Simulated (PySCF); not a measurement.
# C₄H₆F₂: core binding energies at several levels of theory, part 3 of 4

PySCF 2.14.0. Atoms count from 0. The steps go on from the part before.

### Step 6. Core-electron binding energies: HF, X2C

The job: settings as JSON, then the geometry in Å.

```
{"job": {"kind": "xps", "xc": "HF"}, "charge": 0, "multiplicity": 1}
C      1.625593    -0.558693    -0.347792
C      0.591314     0.499830    -0.539981
C     -0.687538     0.486541    -0.171702
F     -1.463178     1.554970    -0.433631
C     -1.531656    -0.534010     0.525594
F     -0.862696    -1.684124     0.825930
H      2.017063    -0.897681    -1.321112
H      2.485537    -0.155312     0.211742
H      1.240008    -1.429587     0.191963
H      0.900506     1.420207    -1.048680
H     -2.395515    -0.774057    -0.120671
H     -1.929267    -0.090969     1.456643
```

Level: delta-SCF UKS HF, pcX-2 on the ionised atom, pcseg-1 elsewhere, spin-free X2C.

What it wrote:

```text
ground state, core basis on atom 0 (C), 145 functions
  cycle   1  E = -353.82844481  |g| = 7.01e-01
  cycle   2  E = -353.92042331  |g| = 3.99e-01
  cycle   3  E = -353.94995799  |g| = 6.98e-02
  cycle   4  E = -353.95148578  |g| = 1.77e-02
  cycle   5  E = -353.95158770  |g| = 4.05e-03
  cycle   6  E = -353.95159842  |g| = 1.71e-03
  cycle   7  E = -353.95159998  |g| = 5.59e-04
  cycle   8  E = -353.95160016  |g| = 2.44e-04
  E(ground) = -353.95160016 Eh
hole in C 1s of atom 0
  cycle   1  E = -342.71575521  |g| = 1.49e+00
  cycle   2  E = -343.08272551  |g| = 7.27e-01
  cycle   3  E = -343.25516375  |g| = 1.02e-01
  cycle   4  E = -343.25965843  |g| = 2.61e-02
  cycle   5  E = -343.26019178  |g| = 1.55e-02
  cycle   6  E = -343.26063160  |g| = 8.42e-03
  cycle   7  E = -343.26080391  |g| = 3.42e-03
  cycle   8  E = -343.26082996  |g| = 1.93e-03
  cycle   9  E = -343.26084162  |g| = 1.57e-03
  cycle  10  E = -343.26085098  |g| = 1.46e-03
  cycle  11  E = -343.26086876  |g| = 1.32e-03
  cycle  12  E = -343.26091324  |g| = 8.50e-04
  cycle  13  E = -343.26093828  |g| = 2.73e-04
  cycle  14  E = -343.26093870  |g| = 9.82e-05
  E(ion) = -343.26093870 Eh   <S^2> = 0.7990   hole on atom = 1.000   binding energy = 290.908 eV
ground state, core basis on atom 1 (C), 145 functions
  cycle   1  E = -353.95636129  |g| = 2.90e-02
  cycle   2  E = -353.95647629  |g| = 4.64e-03
  cycle   3  E = -353.95648379  |g| = 2.15e-03
  cycle   4  E = -353.95648501  |g| = 5.35e-04
  cycle   5  E = -353.95648517  |g| = 2.11e-04
  E(ground) = -353.95648517 Eh
hole in C 1s of atom 1
  cycle   1  E = -342.70880986  |g| = 1.50e+00
  cycle   2  E = -343.02074233  |g| = 8.73e-01
  cycle   3  E = -343.27012840  |g| = 1.31e-01
  cycle   4  E = -343.27841445  |g| = 3.96e-02
  cycle   5  E = -343.27964772  |g| = 2.21e-02
  cycle   6  E = -343.28084139  |g| = 1.53e-02
  cycle   7  E = -343.28162173  |g| = 1.17e-02
  cycle   8  E = -343.28238070  |g| = 8.65e-03
  cycle   9  E = -343.28294914  |g| = 3.71e-03
  cycle  10  E = -343.28304283  |g| = 1.45e-03
  cycle  11  E = -343.28304924  |g| = 5.63e-04
  cycle  12  E = -343.28304974  |g| = 2.64e-04
  E(ion) = -343.28304974 Eh   <S^2> = 0.9120   hole on atom = 1.000   binding energy = 290.439 eV
ground state, core basis on atom 2 (C), 145 functions
  cycle   1  E = -353.96155899  |g| = 3.60e-02
  cycle   2  E = -353.96173769  |g| = 1.10e-02
  cycle   3  E = -353.96176119  |g| = 4.91e-03
  cycle   4  E = -353.96176691  |g| = 5.40e-04
  cycle   5  E = -353.96176707  |g| = 2.37e-04
  E(ground) = -353.96176707 Eh
hole in C 1s of atom 2
  cycle   1  E = -342.63002529  |g| = 1.50e+00
  cycle   2  E = -342.91336613  |g| = 9.39e-01
  cycle   3  E = -343.19000296  |g| = 1.53e-01
  cycle   4  E = -343.20078560  |g| = 4.81e-02
  cycle   5  E = -343.20248082  |g| = 2.54e-02
  cycle   6  E = -343.20388425  |g| = 1.74e-02
  cycle   7  E = -343.20487502  |g| = 1.33e-02
  cycle   8  E = -343.20587057  |g| = 9.88e-03
  cycle   9  E = -343.20659114  |g| = 3.98e-03
  cycle  10  E = -343.20670333  |g| = 1.67e-03
  cycle  11  E = -343.20671213  |g| = 8.38e-04
  cycle  12  E = -343.20671400  |g| = 4.63e-04
  E(ion) = -343.20671400 Eh   <S^2> = 0.9427   hole on atom = 1.000   binding energy = 292.660 eV
ground state, core basis on atom 3 (F), 145 functions
  cycle   1  E = -354.00751513  |g| = 4.07e-02
  cycle   2  E = -354.00763918  |g| = 1.03e-02
  cycle   3  E = -354.00765499  |g| = 5.44e-03
  cycle   4  E = -354.00765955  |g| = 7.66e-04
  cycle   5  E = -354.00765988  |g| = 2.08e-04
  E(ground) = -354.00765988 Eh
hole in F 1s of atom 3
  cycle   1  E = -327.67252129  |g| = 2.56e+00
  cycle   2  E = -328.33882920  |g| = 1.17e+00
  cycle   3  E = -328.56666925  |g| = 8.99e-02
  cycle   4  E = -328.56920142  |g| = 2.75e-02
  cycle   5  E = -328.56957759  |g| = 1.19e-02
  cycle   6  E = -328.56971125  |g| = 4.52e-03
  cycle   7  E = -328.56972823  |g| = 1.42e-03
  cycle   8  E = -328.56973126  |g| = 8.24e-04
  cycle   9  E = -328.56973315  |g| = 7.00e-04
  cycle  10  E = -328.56973490  |g| = 6.50e-04
  cycle  11  E = -328.56973851  |g| = 5.74e-04
  cycle  12  E = -328.56974731  |g| = 3.37e-04
  E(ion) = -328.56974731 Eh   <S^2> = 0.7627   hole on atom = 1.000   binding energy = 692.201 eV
ground state, core basis on atom 4 (C), 145 functions
  cycle   1  E = -353.95672877  |g| = 5.93e-02
  cycle   2  E = -353.95710380  |g| = 3.28e-02
  cycle   3  E = -353.95726772  |g| = 3.92e-03
  cycle   4  E = -353.95727174  |g| = 6.90e-04
  cycle   5  E = -353.95727199  |g| = 2.79e-04
  E(ground) = -353.95727199 Eh
hole in C 1s of atom 4
  cycle   1  E = -342.61583974  |g| = 1.48e+00
  cycle   2  E = -342.95840934  |g| = 7.82e-01
  cycle   3  E = -343.14528545  |g| = 1.54e-01
  cycle   4  E = -343.15370291  |g| = 4.80e-02
  cycle   5  E = -343.15482805  |g| = 1.88e-02
  cycle   6  E = -343.15545757  |g| = 1.18e-02
  cycle   7  E = -343.15584800  |g| = 5.85e-03
  cycle   8  E = -343.15593988  |g| = 3.29e-03
  cycle   9  E = -343.15597943  |g| = 2.39e-03
  cycle  10  E = -343.15600333  |g| = 1.98e-03
  cycle  11  E = -343.15602386  |g| = 1.82e-03
  cycle  12  E = -343.15604680  |g| = 1.72e-03
  cycle  13  E = -343.15608455  |g| = 1.57e-03
  cycle  14  E = -343.15616829  |g| = 1.15e-03
  cycle  15  E = -343.15621264  |g| = 7.09e-04
  cycle  16  E = -343.15621279  |g| = 2.69e-04
  E(ion) = -343.15621279 Eh   <S^2> = 0.8318   hole on atom = 1.000   binding energy = 293.912 eV
ground state, core basis on atom 5 (F), 145 functions
  cycle   1  E = -354.00622748  |g| = 3.93e-02
  cycle   2  E = -354.00632212  |g| = 9.20e-03
  cycle   3  E = -354.00633270  |g| = 4.94e-03
  cycle   4  E = -354.00633629  |g| = 6.00e-04
  cycle   5  E = -354.00633648  |g| = 1.79e-04
  E(ground) = -354.00633648 Eh
hole in F 1s of atom 5
  cycle   1  E = -327.68142588  |g| = 2.56e+00
  cycle   2  E = -328.34958852  |g| = 1.16e+00
  cycle   3  E = -328.56656845  |g| = 8.55e-02
  cycle   4  E = -328.56852411  |g| = 2.02e-02
  cycle   5  E = -328.56878161  |g| = 1.16e-02
  cycle   6  E = -328.56886954  |g| = 3.38e-03
  cycle   7  E = -328.56888034  |g| = 1.10e-03
  cycle   8  E = -328.56888143  |g| = 3.96e-04
  E(ion) = -328.56888143 Eh   <S^2> = 0.7613   hole on atom = 1.000   binding energy = 692.188 eV
```

Wall time 25 s (1 thread of Arm Neoverse V2, shared host); peak memory 0.55 GiB.

The holes in one table. −ε is the ground-state orbital energy:

```
     hole  stands for                                  environment          ΔSCF (eV)  −ε (eV)   ⟨S²⟩
C1s on C0          C0                        allylic methyl carbon             290.91    305.7  0.799
C1s on C1          C1                                    alkene CH  290.44 (doubtful)    306.1  0.912
C1s on C2          C2  fully substituted alkene carbon bonded to F  292.66 (doubtful)    308.4  0.943
F1s on F3          F3                             vinylic fluorine             692.20    716.6  0.763
C1s on C4          C4                  allylic sp3 CH2 bonded to F             293.91    308.6  0.832
F1s on F5          F5                    fluorine on an sp3 carbon             692.19    716.3  0.761
```

Doubtful: the ion did not converge, its hole moved, or its ⟨S²⟩ is well above 0.75. Rows just under that mark are hardly safer.

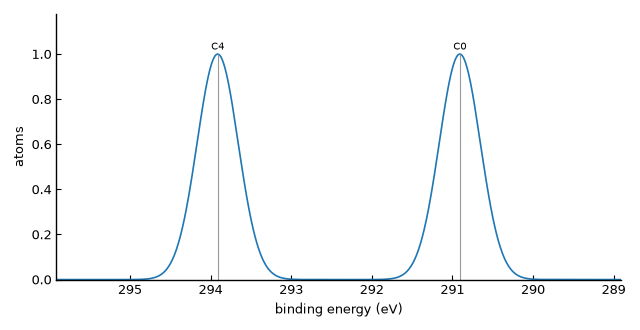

The C1s photoelectron lines, weighted by the number of atoms. Only 2 of the 4 C atoms are covered by sound results. Lines are broadened to a width of 0.60 eV (Gaussian).

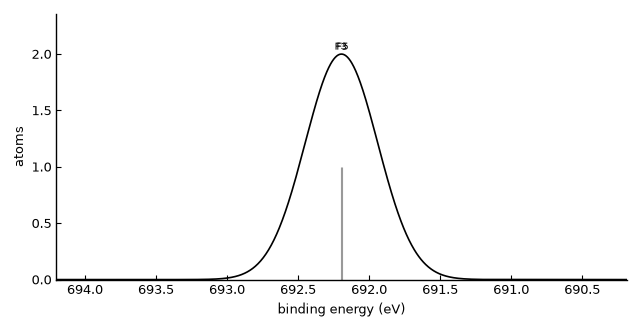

The F1s photoelectron lines, weighted by the number of atoms. Lines are broadened to a width of 0.60 eV (Gaussian).

### Step 7. Core-electron binding energies: SCAN, X2C

Same as in step 6 but for these lines:

```diff
@@ -1,2 +1,2 @@
-{"job": {"kind": "xps", "xc": "HF"}, "charge": 0, "multiplicity": 1}
+{"job": {"kind": "xps", "basis": "pcX-1"}, "charge": 0, "multiplicity": 1}
 C      1.625593    -0.558693    -0.347792
```

Method: delta-SCF UKS SCAN, pcX-1 on the ionised atom, pcseg-1 elsewhere, spin-free X2C.

What it wrote:

```text
ground state, core basis on atom 0 (C), 124 functions
  cycle   1  E = -355.64682071  |g| = 6.08e-01
  cycle   2  E = -355.51651595  |g| = 9.93e-01
  cycle   3  E = -355.71178592  |g| = 1.66e-01
  cycle   4  E = -355.71841569  |g| = 5.78e-02
  cycle   5  E = -355.71904093  |g| = 2.26e-02
  cycle   6  E = -355.71915073  |g| = 4.58e-03
  cycle   7  E = -355.71915396  |g| = 8.88e-04
  cycle   8  E = -355.71915511  |g| = 4.79e-04
  E(ground) = -355.71975223 Eh
hole in C 1s of atom 0
  cycle   1  E = -344.47618765  |g| = 1.50e+00
  cycle   2  E = -343.93301104  |g| = 1.70e+00
  cycle   3  E = -344.94816456  |g| = 4.22e-01
  cycle   4  E = -344.97377270  |g| = 3.35e-01
  cycle   5  E = -345.02589462  |g| = 4.94e-02
  cycle   6  E = -345.02667789  |g| = 2.50e-02
  cycle   7  E = -345.02691686  |g| = 6.31e-03
  cycle   8  E = -345.02693739  |g| = 3.43e-03
  cycle   9  E = -345.02694660  |g| = 1.42e-03
  cycle  10  E = -345.02694870  |g| = 1.12e-03
  cycle  11  E = -345.02695030  |g| = 4.94e-04
  E(ion) = -345.02688402 Eh   <S^2> = 0.7678   hole on atom = 1.000   binding energy = 290.968 eV
ground state, core basis on atom 1 (C), 124 functions
  cycle   1  E = -355.71948162  |g| = 4.69e-02
  cycle   2  E = -355.71885934  |g| = 6.76e-02
  cycle   3  E = -355.71991470  |g| = 1.64e-02
  cycle   4  E = -355.71997869  |g| = 4.79e-03
  cycle   5  E = -355.71998447  |g| = 6.69e-04
  cycle   6  E = -355.71998393  |g| = 2.61e-04
  E(ground) = -355.72124920 Eh
hole in C 1s of atom 1
  cycle   1  E = -344.47037175  |g| = 1.51e+00
  cycle   2  E = -343.63643442  |g| = 1.91e+00
  cycle   3  E = -344.93447370  |g| = 5.07e-01
  cycle   4  E = -344.99892545  |g| = 3.43e-01
  cycle   5  E = -345.03751474  |g| = 9.08e-02
  cycle   6  E = -345.04049479  |g| = 2.77e-02
  cycle   7  E = -345.04088377  |g| = 9.18e-03
  cycle   8  E = -345.04095369  |g| = 5.70e-03
  cycle   9  E = -345.04099214  |g| = 2.82e-03
  cycle  10  E = -345.04100682  |g| = 2.22e-03
  cycle  11  E = -345.04101099  |g| = 6.87e-04
  cycle  12  E = -345.04101077  |g| = 1.36e-04
  E(ion) = -345.04216285 Eh   <S^2> = 0.7917   hole on atom = 1.000   binding energy = 290.593 eV
ground state, core basis on atom 2 (C), 124 functions
  cycle   1  E = -355.71933367  |g| = 5.11e-02
  cycle   2  E = -355.71708958  |g| = 1.04e-01
  cycle   3  E = -355.71989288  |g| = 1.04e-02
  cycle   4  E = -355.71991387  |g| = 5.84e-03
  cycle   5  E = -355.71991944  |g| = 1.32e-03
  cycle   6  E = -355.71991881  |g| = 2.64e-04
  E(ground) = -355.72119529 Eh
hole in C 1s of atom 2
  cycle   1  E = -344.39048364  |g| = 1.51e+00
  cycle   2  E = -343.05042860  |g| = 2.24e+00
  cycle   3  E = -344.84788334  |g| = 5.00e-01
  cycle   4  E = -344.91646664  |g| = 3.09e-01
  cycle   5  E = -344.95382024  |g| = 1.09e-01
  cycle   6  E = -344.95792186  |g| = 3.75e-02
  cycle   7  E = -344.95848188  |g| = 9.03e-03
  cycle   8  E = -344.95853542  |g| = 6.47e-03
  cycle   9  E = -344.95857606  |g| = 3.02e-03
  cycle  10  E = -344.95859181  |g| = 1.94e-03
  cycle  11  E = -344.95859916  |g| = 1.26e-03
  cycle  12  E = -344.95860017  |g| = 4.42e-04
  E(ion) = -344.96025238 Eh   <S^2> = 0.7968   hole on atom = 1.000   binding energy = 292.820 eV
ground state, core basis on atom 3 (F), 124 functions
  cycle   1  E = -355.71608902  |g| = 4.23e-02
  cycle   2  E = -355.71549408  |g| = 5.55e-02
  cycle   3  E = -355.71620744  |g| = 1.94e-02
  cycle   4  E = -355.71629670  |g| = 8.10e-03
  cycle   5  E = -355.71631160  |g| = 1.51e-03
  cycle   6  E = -355.71631178  |g| = 3.14e-04
  E(ground) = -355.71907089 Eh
hole in F 1s of atom 3
  cycle   1  E = -329.35720580  |g| = 2.57e+00
  cycle   2  E = -328.95197601  |g| = 2.27e+00
  cycle   3  E = -329.92422393  |g| = 7.81e-01
  cycle   4  E = -330.08118832  |g| = 5.59e-01
  cycle   5  E = -330.23479567  |g| = 5.93e-02
  cycle   6  E = -330.23593675  |g| = 3.43e-02
  cycle   7  E = -330.23651865  |g| = 5.33e-03
  cycle   8  E = -330.23652725  |g| = 3.08e-03
  cycle   9  E = -330.23653201  |g| = 9.39e-04
  cycle  10  E = -330.23653297  |g| = 5.62e-04
  cycle  11  E = -330.23653461  |g| = 4.18e-04
  E(ion) = -330.24538280 Eh   <S^2> = 0.7567   hole on atom = 1.000   binding energy = 693.174 eV
ground state, core basis on atom 4 (C), 124 functions
  cycle   1  E = -355.71830661  |g| = 4.06e-02
  cycle   2  E = -355.71797322  |g| = 5.78e-02
  cycle   3  E = -355.71856188  |g| = 1.09e-02
  cycle   4  E = -355.71858056  |g| = 5.54e-03
  cycle   5  E = -355.71858970  |g| = 1.99e-03
  cycle   6  E = -355.71859003  |g| = 2.27e-04
  E(ground) = -355.71902929 Eh
hole in C 1s of atom 4
  cycle   1  E = -344.37920481  |g| = 1.50e+00
  cycle   2  E = -341.81886347  |g| = 2.47e+00
  cycle   3  E = -344.59312785  |g| = 9.07e-01
  cycle   4  E = -344.85479585  |g| = 4.29e-01
  cycle   5  E = -344.91627913  |g| = 1.32e-01
  cycle   6  E = -344.92009812  |g| = 6.74e-02
  cycle   7  E = -344.92218632  |g| = 2.67e-02
  cycle   8  E = -344.92255554  |g| = 6.46e-03
  cycle   9  E = -344.92258697  |g| = 2.82e-03
  cycle  10  E = -344.92259633  |g| = 2.42e-03
  cycle  11  E = -344.92260373  |g| = 1.35e-03
  cycle  12  E = -344.92260981  |g| = 1.07e-03
  cycle  13  E = -344.92261609  |g| = 9.34e-04
  cycle  14  E = -344.92262480  |g| = 6.71e-04
  cycle  15  E = -344.92263067  |g| = 4.97e-04
  E(ion) = -344.92360587 Eh   <S^2> = 0.7762   hole on atom = 1.000   binding energy = 293.758 eV
ground state, core basis on atom 5 (F), 124 functions
  cycle   1  E = -355.71600533  |g| = 4.57e-02
  cycle   2  E = -355.71577156  |g| = 4.82e-02
  cycle   3  E = -355.71627330  |g| = 1.59e-02
  cycle   4  E = -355.71630459  |g| = 8.76e-03
  cycle   5  E = -355.71632449  |g| = 2.21e-03
  cycle   6  E = -355.71632223  |g| = 2.87e-04
  E(ground) = -355.71908960 Eh
hole in F 1s of atom 5
  cycle   1  E = -329.37023720  |g| = 2.57e+00
  cycle   2  E = -328.00286256  |g| = 2.49e+00
  cycle   3  E = -329.62478600  |g| = 1.07e+00
  cycle   4  E = -330.18926358  |g| = 3.43e-01
  cycle   5  E = -330.19505652  |g| = 2.74e-01
  cycle   6  E = -330.23185968  |g| = 8.95e-02
  cycle   7  E = -330.23534896  |g| = 2.57e-02
  cycle   8  E = -330.23556831  |g| = 5.58e-03
  cycle   9  E = -330.23557833  |g| = 2.05e-03
  cycle  10  E = -330.23558075  |g| = 6.97e-04
  cycle  11  E = -330.23558036  |g| = 1.84e-04
  E(ion) = -330.24387128 Eh   <S^2> = 0.7563   hole on atom = 1.000   binding energy = 693.216 eV
```

Run time: 32 s. Hardware: 1 thread of Arm Neoverse V2, shared host; peak memory 0.55 GiB.

The holes in one table. −ε is the ground-state orbital energy:

```
     hole  stands for                                  environment  ΔSCF (eV)  −ε (eV)   ⟨S²⟩
C1s on C0          C0                        allylic methyl carbon     290.97    273.6  0.768
C1s on C1          C1                                    alkene CH     290.59    273.7  0.792
C1s on C2          C2  fully substituted alkene carbon bonded to F     292.82    275.9  0.797
F1s on F3          F3                             vinylic fluorine     693.17    666.8  0.757
C1s on C4          C4                  allylic sp3 CH2 bonded to F     293.76    276.2  0.776
F1s on F5          F5                    fluorine on an sp3 carbon     693.22    666.4  0.756
```

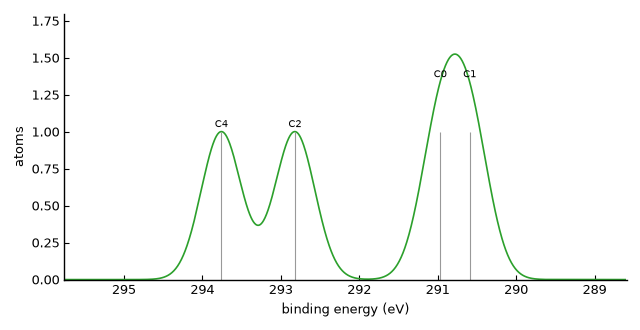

The C1s photoelectron lines, weighted by the number of atoms. Lines are broadened to a width of 0.60 eV (Gaussian).

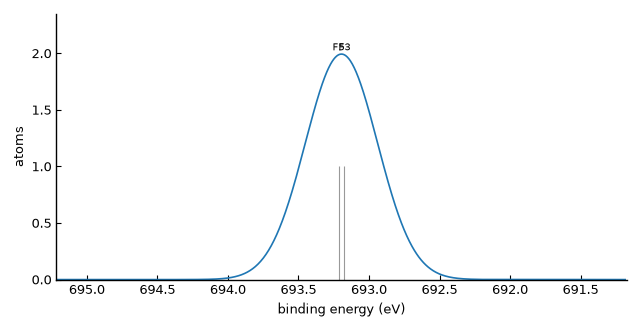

The F1s photoelectron lines, weighted by the number of atoms. Lines are broadened to a width of 0.60 eV (Gaussian).

[end of part 3 of 4]
